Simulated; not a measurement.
**LaSe: single-point calculation**

The run: single-point calculation of LaSe (Fm-3m, 2 atoms in the cell). Method and program: DFT PBEsol, scalar-relativistic, plane waves, PAW, no spin polarisation.

The structure was built on a prototype by a generator; it need not be a known phase.

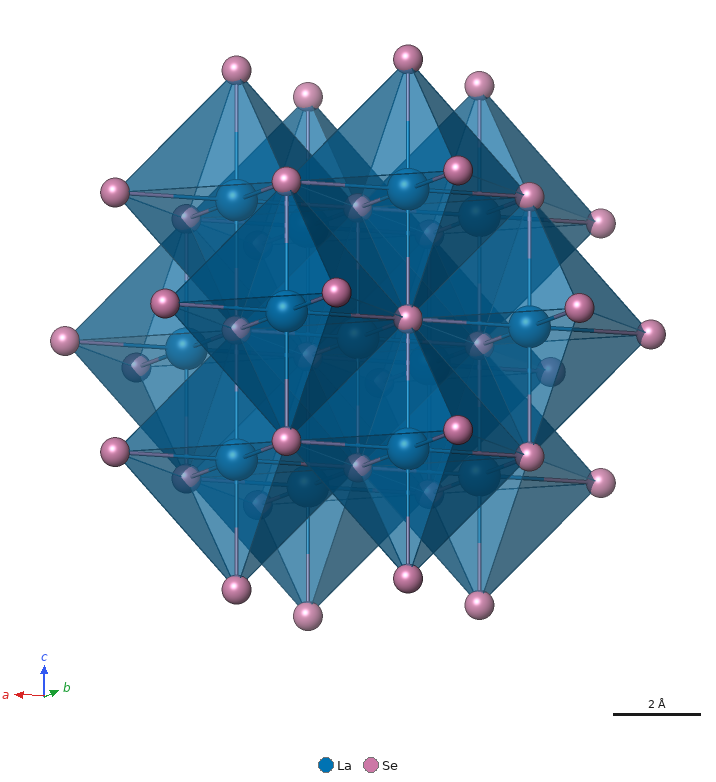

Fig. 1: The structure as given in the input (polyhedral view of the cell 4 times as large as that of the calculation, set on its symmetry axes, seen at an oblique angle; polyhedra are completed across the faces of the cell).

## The input
```yaml
crystal:
  lattice:
    - [0.0, 3.0240000793, 3.0240000793]
    - [3.0240000793, 0.0, 3.0240000793]
    - [3.0240000793, 3.0240000793, 0.0]
  atoms:
    - { symbol: La, position: [0.5, 0.5, 0.5] }
    - { symbol: Se, position: [0.0, 0.0, 0.0] }
basis:
  ecutwfc: 420
kpoints:
  mp_grid: { grid: [6, 6, 6] }
hamiltonian:
  xc: pbesol
scf:
  occupations: { method: gaussian, width: 0.1 }
output:
  forces: true
  stress: true
  eigenvalues: true
```

Launched with:
```bash
dft run input.yaml --threads 2 --pin off --max-ram 5632MiB --backend cpu --events-out ev --progress --plain --runs-dir out
```

## What the program printed
```
Engine: dft, aarch64-unknown-linux-gnu
Pseudopotentials: kind: paw
Pseudopotential: La, paw, valence charge 11, recommended cutoff 420 eV (normal), La.paw
Pseudopotential: Se, paw, valence charge 16, recommended cutoff 420 eV (normal), Se.paw
Functional definition: PBEsol
  exchange = pbesol_x
  correlation = pbesol_c
Crystal: 2 atoms, lattice volume = 55.306 Å³
Basis set: ecut = 420 eV, 1067 PW (Γ), exchange–correlation on 60×60×60 points (8 copies of the dense FFT grid, shifted against one another)
Bands: 18, of which v1, the nominal top of the filled ones, is band 14 counted from 1 (13 counted from 0)
Symmetry: 48 space group operations
Space group: Fm-3m (ITA 225), of the structure as read, at distance tolerance 3.8e-5 Å
k-points: 16 of 216
Non-local potential: La, projectors of the file, l = 0: 3, l = 1: 2, l = 2: 2, l = 3: 3
Non-local potential: Se, projectors of the file, l = 0: 2, l = 1: 2, l = 2: 3, l = 3: 1
PAW form: soft (Blöchl's): semilocal exchange-correlation on the pseudo side does not see the compensation charge
PAW frozen core: La, regenerated for the run's functional, and the local potential with it (the file was generated under x = pbe(κ = 0.804, μ = 0.2195149727645171), c = pbe(β = 0.06672455060314922))
PAW frozen core: Se, regenerated for the run's functional, and the local potential with it (the file was generated under x = pbe(κ = 0.804, μ = 0.2195149727645171), c = pbe(β = 0.06672455060314922))
PAW one-centre angular grid: La, 590 points (default); XC on 64 Gauss nodes
PAW one-centre angular grid: Se, 590 points (default); XC on 64 Gauss nodes
Initial density: superposition of atomic densities (neutral atoms: chi_scale 0, normalization atom), corrected by the library's trained network
Initial wavefunctions: pseudopotential atomic-orbital guess
Functional: x = pbesol(κ = 0.804, μ = 0.12345679012345678), c = pbesol(β = 0.046)
SCF iter   1: F=—  HF=-11589.561645 eV  |F-HF|=—  |Δ(HF+E_count)|=         —  Δρ=2.32e-3  dr2=4.14e-3  ethr=1.77e-3  ⟨swp⟩=4.1  Hψ=1135  notcnv=0
preconditioner: auto → Kerker (q_TF=auto, 2.421 Å⁻¹)  [metal: Δε(μ)=0.028 eV  Ē_g=11.586 eV  σ=0.100 eV  W_gap=0.16  n_scr=14 (ndim 8)  ℏωp=19.3 eV  f_vac=0.000  D(μ)=1.04/eV (n_scr^D=8)]
SCF iter   2: F=—  HF=-11589.559886 eV  |F-HF|=—  |Δ(HF+E_count)|=   1.76e-3  Δρ=1.31e-3  dr2=1.26e-3  ethr=1.53e-5  ⟨swp⟩=2.5  Hψ=636  notcnv=0
SCF iter   3: F=—  HF=-11589.559655 eV  |F-HF|=—  |Δ(HF+E_count)|=   2.31e-4  Δρ=4.86e-4  dr2=2.01e-4  ethr=4.68e-6  ⟨swp⟩=2.4  Hψ=401  notcnv=0
SCF iter   4: F=—  HF=-11589.559625 eV  |F-HF|=—  |Δ(HF+E_count)|=   2.98e-5  Δρ=1.55e-4  dr2=1.38e-5  ethr=7.45e-7  ⟨swp⟩=2.0  Hψ=357  notcnv=0
SCF iter   5: F=—  HF=-11589.559621 eV  |F-HF|=—  |Δ(HF+E_count)|=   3.90e-6  Δρ=4.39e-5  dr2=1.17e-6  ethr=5.10e-8  ⟨swp⟩=2.1  Hψ=485  notcnv=0
SCF iter   6: F=-11589.559621 eV  HF=-11589.559621 eV  |F-HF|=3.29e-8  |Δ(HF+E_count)|=   3.06e-7  Δρ=1.05e-5  dr2=8.11e-8  ethr=3.70e-10  ⟨swp⟩=3.9  Hψ=1216  notcnv=0
SCF 1 converged in 6 iterations: F = -11589.559621 eV  dr2 = 8.11e-8
  greatest PAW one-centre occupation: 1.000 electrons in one spin orbital (limit 2), on the Se atom at site 1 (counted from 0), in its partial waves of l = 2
```

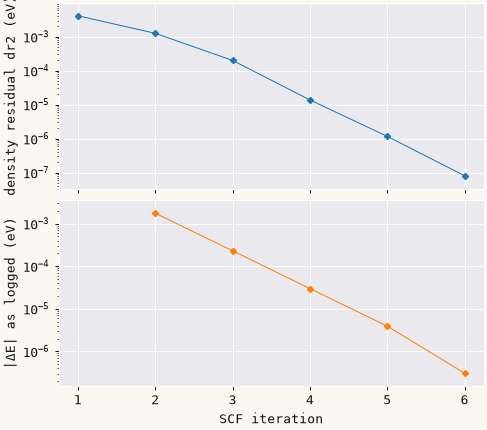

Fig. 2: Convergence of the self-consistent field: density residual dr2 and size of the energy change against the SCF iteration. The residual falls at every step.

```
SCF converged after 6 iterations
Free energy (F): -11589.559621 eV
Harris-Foulkes:  -11589.559621 eV  (|F-HF|=3.29e-8)
Internal energy: -11589.554227 eV  (E = F + TS)
E sigma→0 (E₀):  -11589.556924 eV
Entropy (-TS):   -0.005394 eV (-2.697 meV/atom)
Fermi energy:    12.206674 eV
--- Per-component energies (eV) ---
  E_band       = -378.479692
  E_kinetic    = 312.512911
  E_local      = -2806.426169  (includes V_loc(G=0)·N_el)
  E_nonlocal   = -494.888013
  E_hartree    = 1352.545726
  E_xc         = -242.875710
  E_vxc        = -246.984579  (∫ρ·V_xc dr)
  E_paw        = -7197.282540  (= ΣΔE_a)
  E_vpaw       = 152.218851  (= ΣTr[D̂ρ^β])
  E_aug_tail   = -0.000626  (compensation charges beyond the density's cutoff)
  E_ewald      = -2514.317766
  E_core_change = 1.177960  (= ΣΔE_core)
  E_smearing   = -0.005394  (= −TS)
  E_closure    = -0.000000  (closes the sum)
  Σ components = -11589.559621   (vs F -11589.559621, Δ=0.00e0)
--- Forces (eV/Å), atoms counted from 1 ---
  atom   1  La     0.00000000    -0.00000000     0.00000000
  atom   2  Se    -0.00000000     0.00000000     0.00000000
  max |Σ_I F_I| component: 7.03e-30 eV/Å
--- Stress (GPa, compression-positive) ---
       -1.125646       0.000000       0.000000
       -0.000000      -1.125646      -0.000000
        0.000000      -0.000000      -1.125646
  P = ⅓ Tr σ = -1.1256 GPa (-11.256 kbar)
--- Band table (eV; the first three rows and the last of 16) ---
  k-point 0: bands = ["-36.3714", "-36.3714", "-36.3619", "-36.3619", "-36.3619", "-21.0744", "-4.6439", "-4.6439", "-4.6439", "-2.0202", "9.2034", "9.2034", "9.2034", "12.2202", "12.2202", "12.2202", "13.1325", "13.1325"]
  k-point 1: bands = ["-36.3714", "-36.3714", "-36.3619", "-36.3619", "-36.3619", "-21.0613", "-4.9662", "-4.6531", "-4.6531", "-1.6182", "8.2588", "8.6719", "8.6719", "12.1853", "12.5743", "12.5743", "13.5341", "13.5341"]
  k-point 2: bands = ["-36.3714", "-36.3714", "-36.3619", "-36.3619", "-36.3619", "-21.0349", "-5.4541", "-4.6713", "-4.6713", "-0.9538", "6.9874", "7.9357", "7.9357", "12.5774", "13.2317", "13.2317", "13.7104", "13.7104"]
  k-point 15: bands = ["-36.3715", "-36.3713", "-36.3619", "-36.3618", "-36.3618", "-21.0048", "-5.0990", "-5.0013", "-4.9383", "-1.5003", "7.9237", "8.3981", "8.5711", "11.5962", "13.2514", "13.6153", "13.6693", "13.6966"]
```

## Results in brief

- outcome: converged
- space group (tolerance 0.01 Å): Fm-3m (225)
- electrons treated: 27
- free energy: −11589.5596 eV
- Fermi energy: 12.207 eV
- gap on the k-point mesh: none (metallic)
- pressure: −1.13 GPa
- largest force (length of the vector): under 0.001 eV/Å
- hardware: 2 threads of Arm Neoverse V2, 24 GiB of memory available, shared host
- wall time: 2.4 s (CPU time 3.8 s)
- peak memory: 0.31 GiB
